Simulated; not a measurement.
# Layer-resolved density of states of Te/Au(100)

The density of states of Te/Au(100), projected onto the atoms of each layer (PBE, 5 × 5 k-points in the plane). Symbols along the top name the layers, the dashed line is the Fermi level. The brightest or darkest 1 % of values share one colour.

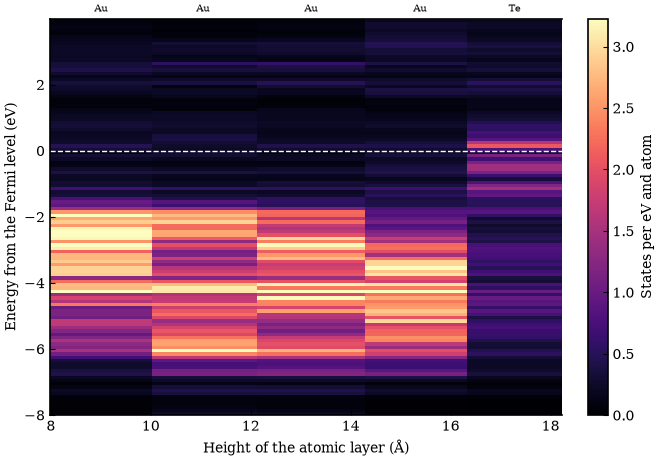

Within 1 eV of the Fermi level the Te layer at 17.3 Å has the most states, 0.89 per eV and atom, and the Au layer at 13.2 Å the fewest, 0.22. There is one Te atom to 16.6 Å² of surface. Te sits on the upper face alone, in hollows; whether it would rather sit elsewhere isn't told here. The lower face is bare. Spin–orbit coupling is left out.

Unless a measurement is named, the values are calculated.

Measured cost: 3 min on 4 threads of Arm Neoverse V1, shared host (relaxation of atoms and DOS, PBE, TeAu8, 18 atoms, k-mesh 5×5×1, cutoff 420 eV).
